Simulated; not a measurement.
# AgB: one candidate of a structure search, part 2 of 2

The task: take a trial cell of AgB to zero force and stress.

DFT PBE, scalar-relativistic, plane waves, PAW.

## (4) Final relaxation

The end of the coarse run is made exact in the group found at a tolerance of 0.06 Å and reduced to its primitive cell.

The input, input.yaml:

```yaml
crystal:
  lattice:
    - [0.0, 2.9806426276, 2.9806426276]
    - [2.9806426276, 0.0, 2.9806426276]
    - [2.9806426276, 2.9806426276, 0.0]
  atoms:
    - { symbol: Ag, position: [0.25, 0.25, 0.25] }
    - { symbol: Ag, position: [0.0, 0.0, 0.0] }
    - { symbol: B, position: [0.75, 0.75, 0.75] }
    - { symbol: B, position: [0.5, 0.5, 0.5] }
basis:
  ecutwfc: 420
kpoints:
  mp_grid: { grid: [14, 14, 14] }
hamiltonian:
  xc: pbe
scf:
  occupations: { method: gaussian, width: 0.1 }
output:
  forces: true
  stress: true
  eigenvalues: true
  write_density: true
  write_potential: true
  elf: true
  volumetric_format: npy
relax:
  adjacent_minimum: "off"
  f_tol: 0.01
  max_steps: 80
  cell: { stress_tol: 0.05 }
```

Command:

```bash
dft run input.yaml --threads 1 --pin off --max-ram 2048MiB --backend cpu --events-out ev --progress --plain --runs-dir out
```

Standard output:

```text
Warning: RAYON_NUM_THREADS=1 ignored (pool sized by the plan → 1); use --threads N
Engine: dft, aarch64-unknown-linux-gnu
Pseudopotentials: kind: paw
Pseudopotential: Ag, paw, valence charge 19, recommended cutoff 420 eV (normal), Ag.paw
Pseudopotential: B, paw, valence charge 3, recommended cutoff 420 eV (normal), B.paw
Functional definition: PBE
  parameter kappa = 0.804
  parameter beta = 0.06672455060314922
  exchange = pbe_x(kappa = kappa, mu = beta*pi^2/3)
  correlation = pbe_c(beta = beta)
Crystal: 4 atoms, lattice volume = 52.961 Å³
Basis set: ecut = 420 eV, 1037 PW (Γ), exchange–correlation on 60×60×60 points (8 copies of the dense FFT grid, shifted against one another)
Bands: 27, of which v1, the nominal top of the filled ones, is band 22 counted from 1 (21 counted from 0)
Symmetry: 48 space group operations
Space group: Fd-3m (ITA 227), of the structure as read, at distance tolerance 3.8e-5 Å
k-points: 104 of 2744
Non-local potential: Ag, projectors of the file, l = 0: 3, l = 1: 2, l = 2: 2, l = 3: 1
Non-local potential: B, projectors of the file, l = 0: 2, l = 1: 2, l = 2: 1
PAW form: soft (Blöchl's): semilocal exchange-correlation on the pseudo side does not see the compensation charge
PAW one-centre angular grid: Ag, 590 points (default); XC on 64 Gauss nodes
PAW one-centre angular grid: B, 110 points (default); XC on 64 Gauss nodes
Initial density: superposition of atomic densities (neutral atoms: chi_scale 0, normalization atom), corrected by the library's trained network
Initial wavefunctions: pseudopotential atomic-orbital guess
Functional: x = pbe(κ = 0.804, μ = 0.2195149727645171), c = pbe(β = 0.06672455060314922)
SCF iter   1: F=—  HF=-15486.516052 eV  |F-HF|=—  |Δ(HF+E_count)|=         —  Δρ=3.37e-3  dr2=4.21e-3  ethr=1.77e-3  ⟨swp⟩=4.2  Hψ=9770  notcnv=0
preconditioner: auto → Kerker (q_TF=auto, 2.645 Å⁻¹)  [metal: Δε(μ)=0.005 eV  Ē_g=8.037 eV  σ=0.100 eV  W_gap=0.03  n_scr=14 (ndim 8)  ℏωp=27.0 eV  f_vac=0.000  D(μ)=1.82/eV (n_scr^D=14)]
SCF iter   2: F=—  HF=-15486.517121 eV  |F-HF|=—  |Δ(HF+E_count)|=   1.07e-3  Δρ=1.86e-3  dr2=1.08e-3  ethr=9.56e-6  ⟨swp⟩=2.2  Hψ=4806  notcnv=0
SCF iter   3: F=—  HF=-15486.517385 eV  |F-HF|=—  |Δ(HF+E_count)|=   2.64e-4  Δρ=7.34e-4  dr2=1.94e-4  ethr=2.46e-6  ⟨swp⟩=1.0  Hψ=2774  notcnv=0
SCF iter   4: F=—  HF=-15486.517400 eV  |F-HF|=—  |Δ(HF+E_count)|=   1.45e-5  Δρ=8.77e-5  dr2=4.36e-6  ethr=4.42e-7  ⟨swp⟩=2.0  Hψ=4088  notcnv=0
SCF iter   5: F=—  HF=-15486.517400 eV  |F-HF|=—  |Δ(HF+E_count)|=   3.43e-7  Δρ=2.11e-5  dr2=1.37e-7  ethr=9.90e-9  ⟨swp⟩=2.0  Hψ=4098  notcnv=0
SCF iter   6: F=-15486.517400 eV  HF=-15486.517400 eV  |F-HF|=2.07e-9  |Δ(HF+E_count)|=   2.20e-8  Δρ=2.93e-6  dr2=5.36e-9  ethr=2.27e-10  ⟨swp⟩=7.4  Hψ=14534  notcnv=0
SCF 1 converged in 6 iterations: F = -15486.517400 eV  dr2 = 5.36e-9
relax step   1: F+E_penalty+E_count = -15486.51740005 eV  Δ(F+E_penalty+E_count) = +0.000e0 eV  max|allowed force component| = 3.469e-17 eV/Å  Δτ_max = 0.0000 Å  P = -0.287 GPa  Ω = 52.961 Å³  (6 SCF iters, dr2 threshold 1.00e-7 eV, accepted)
Crystal: 4 atoms, lattice volume = 52.784 Å³
Initial density: handed on by an earlier stage of this run
Initial wavefunctions: those handed on with the density
iter 1 solved again at ethr=3.80e-7 eV; its pass at ethr=3.10e-3 eV (dr2=1.67e-4 eV) is discarded
SCF iter   1: F=—  HF=-15486.517689 eV  |F-HF|=—  |Δ(HF+E_count)|=         —  Δρ=4.35e-4  dr2=2.00e-4  ethr=3.80e-7  ⟨swp⟩=2.2  Hψ=11691  notcnv=0
preconditioner: auto → Kerker (q_TF=auto, 2.647 Å⁻¹)  [metal: Δε(μ)=0.011 eV  Ē_g=8.037 eV  σ=0.100 eV  W_gap=0.06  n_scr=14 (ndim 8)  ℏωp=27.0 eV  f_vac=0.000  D(μ)=1.82/eV (n_scr^D=14)]
SCF iter   2: F=—  HF=-15486.517646 eV  |F-HF|=—  |Δ(HF+E_count)|=   4.36e-5  Δρ=1.70e-4  dr2=3.17e-5  ethr=3.80e-7  ⟨swp⟩=2.6  Hψ=4032  notcnv=0
SCF iter   3: F=—  HF=-15486.517637 eV  |F-HF|=—  |Δ(HF+E_count)|=   8.70e-6  Δρ=7.17e-5  dr2=4.79e-6  ethr=7.21e-8  ⟨swp⟩=1.9  Hψ=3099  notcnv=0
SCF iter   4: F=-15486.517636 eV  HF=-15486.517636 eV  |F-HF|=2.55e-8  |Δ(HF+E_count)|=   1.31e-6  Δρ=1.94e-5  dr2=1.33e-7  ethr=4.67e-10  ⟨swp⟩=5.8  Hψ=16986  notcnv=0
SCF 2 converged in 4 iterations: F = -15486.517636 eV  dr2 = 1.33e-7
relax step   2: F+E_penalty+E_count = -15486.51763554 eV  Δ(F+E_penalty+E_count) = -2.355e-4 eV  max|allowed force component| = 1.581e-16 eV/Å  Δτ_max = 0.0000 Å  P = +0.080 GPa  Ω = 52.784 Å³  energy of the carried Pulay correction = +1.210e-4 eV  (4 SCF iters, dr2 threshold 2.05e-7 eV, accepted)
Crystal: 4 atoms, lattice volume = 52.823 Å³
iter 1 solved again at ethr=1.84e-8 eV; its pass at ethr=3.10e-3 eV (dr2=8.10e-6 eV) is discarded
SCF iter   1: F=—  HF=-15486.517621 eV  |F-HF|=—  |Δ(HF+E_count)|=         —  Δρ=1.04e-4  dr2=9.85e-6  ethr=1.84e-8  ⟨swp⟩=2.2  Hψ=11693  notcnv=0
preconditioner: auto → Kerker (q_TF=auto, 2.646 Å⁻¹)  [metal: Δε(μ)=0.009 eV  Ē_g=8.042 eV  σ=0.100 eV  W_gap=0.05  n_scr=14 (ndim 8)  ℏωp=27.0 eV  f_vac=0.000  D(μ)=1.82/eV (n_scr^D=14)]
SCF iter   2: F=—  HF=-15486.517619 eV  |F-HF|=—  |Δ(HF+E_count)|=   1.87e-6  Δρ=3.55e-5  dr2=1.27e-6  ethr=1.84e-8  ⟨swp⟩=2.3  Hψ=3926  notcnv=0
SCF iter   3: F=—  HF=-15486.517619 eV  |F-HF|=—  |Δ(HF+E_count)|=   3.61e-7  Δρ=1.38e-5  dr2=1.69e-7  ethr=2.89e-9  ⟨swp⟩=1.9  Hψ=3156  notcnv=0
SCF iter   4: F=-15486.517619 eV  HF=-15486.517619 eV  |F-HF|=1.25e-9  |Δ(HF+E_count)|=   4.83e-8  Δρ=3.48e-6  dr2=4.10e-9  ethr=3.66e-11  ⟨swp⟩=5.2  Hψ=16190  notcnv=0
SCF 3 converged in 4 iterations: F = -15486.517619 eV  dr2 = 4.10e-9
relax step   3: F+E_penalty+E_count = -15486.51761875 eV  Δ(F+E_penalty+E_count) = +1.680e-5 eV  max|allowed force component| = 1.712e-16 eV/Å  Δτ_max = 0.0000 Å  P = -0.000 GPa  Ω = 52.823 Å³  energy of the carried Pulay correction = +9.453e-5 eV  (4 SCF iters, dr2 threshold 1.61e-8 eV, accepted)
Initial wavefunctions: pseudopotential atomic-orbital guess (no wavefunctions were taken with the density)
iter 1 solved again at ethr=6.60e-9 eV; its pass at ethr=3.10e-3 eV (dr2=2.91e-6 eV) is discarded
SCF iter   1: F=—  HF=-15486.517537 eV  |F-HF|=—  |Δ(HF+E_count)|=         —  Δρ=6.64e-6  dr2=5.57e-9  ethr=6.60e-9  ⟨swp⟩=3.0  Hψ=17450  notcnv=0
preconditioner: auto → Kerker (q_TF=auto, 2.646 Å⁻¹)  [metal: Δε(μ)=0.009 eV  Ē_g=8.040 eV  σ=0.100 eV  W_gap=0.05  n_scr=14 (ndim 8)  ℏωp=27.0 eV  f_vac=0.000  D(μ)=1.82/eV (n_scr^D=14)]
SCF iter   2: F=—  HF=-15486.517537 eV  |F-HF|=—  |Δ(HF+E_count)|=   3.33e-7  Δρ=3.91e-6  dr2=2.50e-9  ethr=1.27e-11  ⟨swp⟩=2.1  Hψ=5042  notcnv=0
SCF iter   3: F=—  HF=-15486.517537 eV  |F-HF|=—  |Δ(HF+E_count)|=   1.75e-9  Δρ=9.48e-7  dr2=5.16e-10  ethr=5.68e-12  ⟨swp⟩=2.5  Hψ=4375  notcnv=0
SCF iter   4: F=—  HF=-15486.517537 eV  |F-HF|=—  |Δ(HF+E_count)|=  8.37e-11  Δρ=2.89e-7  dr2=6.22e-11  ethr=1.17e-12  ⟨swp⟩=2.7  Hψ=4972  notcnv=0
SCF iter   5: F=-15486.517537 eV  HF=-15486.517537 eV  |F-HF|=1.82e-12  |Δ(HF+E_count)|=  1.09e-11  Δρ=9.98e-8  dr2=3.44e-12  ethr=1.00e-12  ⟨swp⟩=5.0  Hψ=11467  notcnv=0
SCF 4 converged in 5 iterations: F = -15486.517537 eV  dr2 = 3.44e-12
relax step   4: F+E_penalty+E_count = -15486.51753745 eV  Δ(F+E_penalty+E_count) = +8.130e-5 eV  max|allowed force component| = 2.033e-16 eV/Å  Δτ_max = 0.0000 Å  P = -0.001 GPa  Ω = 52.823 Å³  stress off target by 7.65e-4 GPa  SCF on the basis re-selected at this cell (its energy is not comparable with the rows above)  (5 SCF iters)
basis re-selected at this cell: Δ(F+E_penalty+E_count) = +8.130e-5 eV, ΔP = -0.000 GPa vs the last step (what re-selecting the basis moved, of the pressure what is left beyond the Pulay correction that the steps carried, after the strain that the cell walked since its last selection, with what the two solves' SCF thresholds leave and, on support functions, any second-order correction that the steps lacked; it is no measure of the basis error at this ecutwfc). This SCF's stress stands 7.65e-4 GPa from its target on what of the cell is left free (relax.cell.stress_tol is 5.00e-2 GPa) and its largest allowed force component is 2.03e-16 eV/Å (relax.f_tol is 1.00e-2 eV/Å): within both
SCF converged after 5 iterations
Free energy (F): -15486.517537 eV
Harris-Foulkes:  -15486.517537 eV  (|F-HF|=1.82e-12)
Internal energy: -15486.508427 eV  (E = F + TS)
E sigma→0 (E₀):  -15486.512982 eV
Entropy (-TS):   -0.009110 eV (-2.278 meV/atom)
Fermi energy:    14.440160 eV
--- Per-component energies (eV) ---
  E_band       = -557.471048
  E_kinetic    = 1130.366216
  E_local      = -5641.851020  (includes V_loc(G=0)·N_el)
  E_nonlocal   = 187.136068
  E_hartree    = 2565.965094
  E_xc         = -428.273655
  E_vxc        = -538.812196  (∫ρ·V_xc dr)
  E_paw        = -7959.865130  (= ΣΔE_a)
  E_vpaw       = -826.241101  (= ΣTr[D̂ρ^β])
  E_aug_tail   = 0.000632  (compensation charges beyond the density's cutoff)
  E_ewald      = -5339.986633
  E_smearing   = -0.009110  (= −TS)
  E_closure    = -0.000000  (closes the sum)
  Σ components = -15486.517537   (vs F -15486.517537, Δ=0.00e0)
--- Forces (eV/Å), atoms counted from 1 ---
  atom   1  Ag    -0.00000000    -0.00000000    -0.00000000
  atom   2  Ag     0.00000000     0.00000000     0.00000000
  atom   3  B      0.00000000     0.00000000     0.00000000
  atom   4  B     -0.00000000    -0.00000000     0.00000000
  max |Σ_I F_I| component: 3.82e-17 eV/Å
--- Stress (GPa, compression-positive) ---
       -0.000765      -0.000000      -0.000000
       -0.000000      -0.000765      -0.000000
       -0.000000      -0.000000      -0.000765
  P = ⅓ Tr σ = -0.0008 GPa (-0.008 kbar)
--- Band table (eV; the first three rows and the last of 104) ---
  k-point 0: bands = ["-78.3990", "-78.3427", "-41.9410", "-41.9410", "-41.9410", "-41.7783", "-41.7783", "-41.7783", "3.3266", "7.9214", "7.9214", "7.9214", "8.0926", "8.0926", "9.1583", "9.1583", "9.1583", "10.5389", "10.5389", "13.0518", "14.6145", "14.6145", "14.6145", "16.7679", "16.8225", "16.8225", "16.8225"]
  k-point 1: bands = ["-78.3985", "-78.3432", "-41.9418", "-41.9418", "-41.9405", "-41.7789", "-41.7775", "-41.7775", "3.3880", "7.8397", "7.8397", "7.9195", "8.1920", "8.1920", "9.0667", "9.1506", "9.1506", "10.5357", "10.5357", "12.9161", "14.6164", "14.6164", "14.7556", "16.2209", "16.8138", "16.8138", "17.3268"]
  k-point 2: bands = ["-78.3970", "-78.3447", "-41.9439", "-41.9439", "-41.9390", "-41.7805", "-41.7754", "-41.7754", "3.5693", "7.7390", "7.7390", "7.9216", "8.3258", "8.3258", "8.7969", "9.1493", "9.1493", "10.5244", "10.5244", "12.6717", "14.6228", "14.6228", "14.6914", "15.9615", "16.7713", "16.7713", "17.8526"]
  k-point 103: bands = ["-78.3709", "-78.3709", "-41.9701", "-41.9701", "-41.8603", "-41.8603", "-41.7498", "-41.7498", "6.0546", "6.0546", "8.3553", "8.3553", "8.5200", "8.5200", "8.7596", "8.7596", "10.2682", "10.2682", "10.5445", "10.5445", "10.7658", "10.7658", "16.2985", "16.2985", "18.0979", "18.0979", "20.1068"]
--- Relaxed structure (3 steps of the walk, 3 accepted, 1 SCFs on fresh bases) ---
  F+E_penalty+E_count = -15486.51753745 eV   max|allowed force component| = 2.033e-16 eV/Å   (the final SCF, on the basis selected at the relaxed cell)
  cell:  # Å, volume = 52.8231 Å³
    - [-1.6360921136875685e-34, 2.9780449563382723, 2.9780449563382723]
    - [2.9780449563382723, -1.9227067905379453e-34, 2.9780449563382723]
    - [2.9780449563382723, 2.9780449563382723, -1.0509204817847156e-34]
  atoms:
    - { symbol: Ag, position: [0.25, 0.25, 0.25] }
    - { symbol: Ag, position: [2.0394505075058264e-35, -1.044176574778831e-34, -7.659573499441441e-35] }
    - { symbol: B, position: [0.7499999999999999, 0.7499999999999999, 0.7499999999999999] }
    - { symbol: B, position: [0.5, 0.5, 0.5] }
```

Wall time 28 s (1 thread of Arm Neoverse V1, shared host); peak memory 0.41 GiB.

The steps of the relaxation:

| step | E - E(step 1) (eV/cell) | largest force component (eV/Å) | pressure (GPa) | volume (Å³) |
| --- | --- | --- | --- | --- |
| 1 | 0.0000 | 0.0000 | -0.29 | 52.96 |
| 2 | -0.0002 | 0.0000 | 0.08 | 52.78 |
| 3 | -0.0002 | 0.0000 | 0.00 | 52.82 |
| 4 | -0.0001 | 0.0000 | 0.00 | 52.82 |

Step 1 is the start. Step 4 repeats the geometry before it on a plane-wave basis chosen anew for that cell, so its energy need not be comparable with the rows above.

Lengths and angles in the start's conventional setting:

|  | before | after | change |
| --- | --- | --- | --- |
| a (Å) | 5.961 | 5.956 | -0.1 % |
| b (Å) | 5.961 | 5.956 | -0.1 % |
| c (Å) | 5.961 | 5.956 | -0.1 % |
| volume (Å³/atom) | 13.24 | 13.21 | -0.3 % |
| shortest distance (Å) | 2.581 | 2.579 | -0.1 % |
| space group (0.01 Å) | Fd-3m | Fd-3m | same |

The run keeps the 48 symmetry operations of the start, so it could not have lowered the symmetry.

Axes a, b and c in the maps are those of this run's conventional cell (a, b, c = 5.956, 5.956, 5.956 Å).

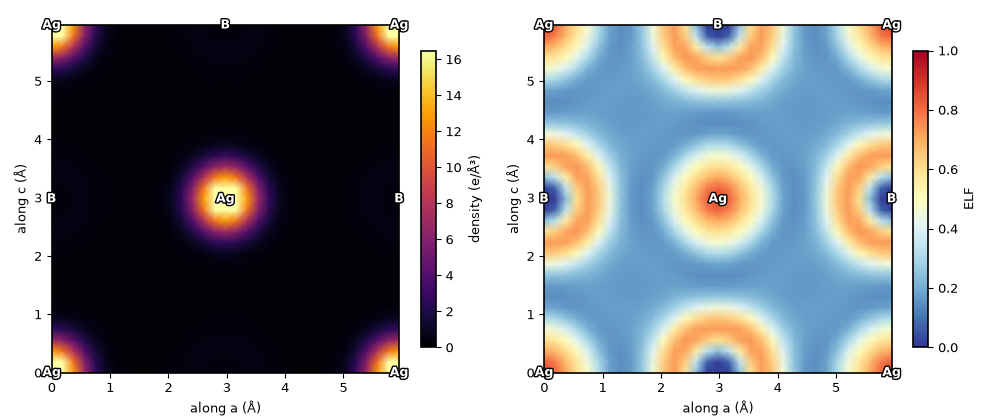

Density (left) and ELF (right) in a lattice plane of the grid's cell (edges 5.96 and 5.96 Å, at 0.000 of the third edge), which holds Ag and B. Only atoms in the plane are labelled; the density scale stops at 16.49 e/Å³. Both are smooth fields of the valence electrons: close to the nuclei they are not physical.

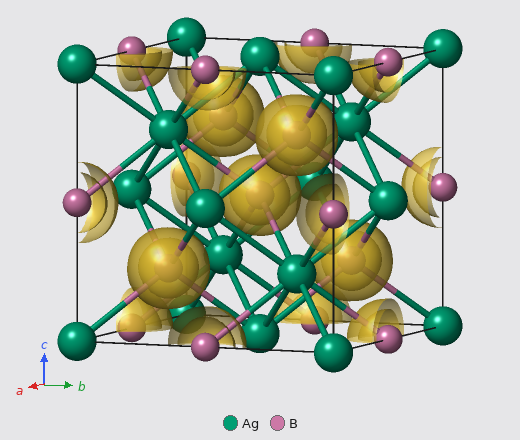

Surface of ELF = 0.69, drawn in one cell.

The highest ELF values outside the cores: 0.75 in the shell around B, 0.8 Å from B.

## (5) A further run, with the input changed

The input, input.yaml:

```yaml
crystal:
  lattice:
    - [0.0, 2.9780449563, 2.9780449563]
    - [2.9780449563, 0.0, 2.9780449563]
    - [2.9780449563, 2.9780449563, 0.0]
  atoms:
    - { symbol: Ag, position: [0.25, 0.25, 0.25] }
    - { symbol: Ag, position: [0.0, 0.0, 0.0] }
    - { symbol: B, position: [0.75, 0.75, 0.75] }
    - { symbol: B, position: [0.5, 0.5, 0.5] }
basis:
  ecutwfc: 420
kpoints:
  mp_grid: { grid: [14, 14, 14] }
hamiltonian:
  xc: pbe
scf:
  occupations: { method: gaussian, width: 0.1 }
  max_iter: 5
output:
  forces: true
  eigenvalues: true
  stress: true
```

Command:

```bash
dft run input.yaml --threads 1 --pin off --max-ram 2048MiB --backend cpu --events-out ev --progress --plain --runs-dir out
```

Standard output, cut to the lines that bear on the results:

```text
Warning: RAYON_NUM_THREADS=1 ignored (pool sized by the plan → 1); use --threads N
[...]
[... 4 set-up lines as earlier in the session ...]
[...]
Crystal: 4 atoms, lattice volume = 52.823 Å³
Basis set: ecut = 420 eV, 1037 PW (Γ), exchange–correlation on 60×60×60 points (8 copies of the dense FFT grid, shifted against one another)
Bands: 27, of which v1, the nominal top of the filled ones, is band 22 counted from 1 (21 counted from 0)
[... 2 set-up lines as earlier in the session ...]
k-points: 104 of 2744
[...]
SCF iter   1: F=—  HF=-15486.516206 eV  |F-HF|=—  |Δ(HF+E_count)|=         —  Δρ=3.40e-3  dr2=4.27e-3  ethr=1.77e-3  ⟨swp⟩=4.2  Hψ=9768  notcnv=0
[...]
SCF iter   5: F=-15486.517537 eV  HF=-15486.517537 eV  |F-HF|=3.07e-8  |Δ(HF+E_count)|=   1.21e-6  Δρ=1.74e-5  dr2=9.30e-8  ethr=2.27e-10  ⟨swp⟩=3.3  Hψ=11982  notcnv=0
[...]
SCF converged after 5 iterations
Free energy (F): -15486.517537 eV
[...]
E sigma→0 (E₀):  -15486.512982 eV
Entropy (-TS):   -0.009110 eV (-2.278 meV/atom)
Fermi energy:    14.440147 eV
[...]
--- Forces (eV/Å), atoms counted from 1 ---
  atom   1  Ag    -0.00000000     0.00000000     0.00000000
  atom   2  Ag     0.00000000     0.00000000    -0.00000000
  atom   3  B     -0.00000000     0.00000000    -0.00000000
  atom   4  B     -0.00000000     0.00000000     0.00000000
[...]
--- Stress (GPa, compression-positive) ---
       -0.000820      -0.000000      -0.000000
        0.000000      -0.000820       0.000000
       -0.000000      -0.000000      -0.000820
  P = ⅓ Tr σ = -0.0008 GPa (-0.008 kbar)
--- Band table (eV; the first three rows and the last of 104) ---
[... band rows left out ...]
[...]
```

Run time: 6.7 s. Hardware: 1 thread of Arm Neoverse V1, shared host; peak memory 0.37 GiB.

## (6) Can this result be trusted?

The run converged and reported no error. Convergence says nothing about whether the input makes sense.

Look at the input: scf.max_iter is 5. What could go wrong: too low a cap on iterations. No harm here: the energy lies within 1 meV an atom of the sound run's.

To undo it: delete scf.max_iter (the default then holds).

```tsv
run	ending	energy change	pressure (GPa)	gap (eV)	force (eV/Å)	cycles	time
step 4	converged	0	0.0	0.00	0.00	-	28 s
altered	converged	0.0 meV/atom	0.0	0.00	0.00	5	6.7 s
```

Same state: the changed incidental keys leaves the energy within 0.5 meV/atom.

## (7) Results

This closing draws on all 2 parts. Changes of volume or cell count from the first structure of part 1.

| quantity | value |
| --- | --- |
| symmetry at the end (tolerance 0.05 Å) | space group Fd-3m (No. 227) |
| conventional cell | a = 5.956 Å, b = 5.956 Å, c = 5.956 Å, α = 90.00°, β = 90.00°, γ = 90.00° |
| volume | 13.21 Å³/atom |
| energy over the elements | +1.60 eV/atom |
| gap on the mesh | none (metal) |

What this shows: The space group Fd-3m (No. 227) is kept, and the volume per atom grows by 10.2 % from the first guess. With a positive formation energy it can't be a ground state. No finished test with a distortion of lower symmetry is shown, so the end may be a saddle point.
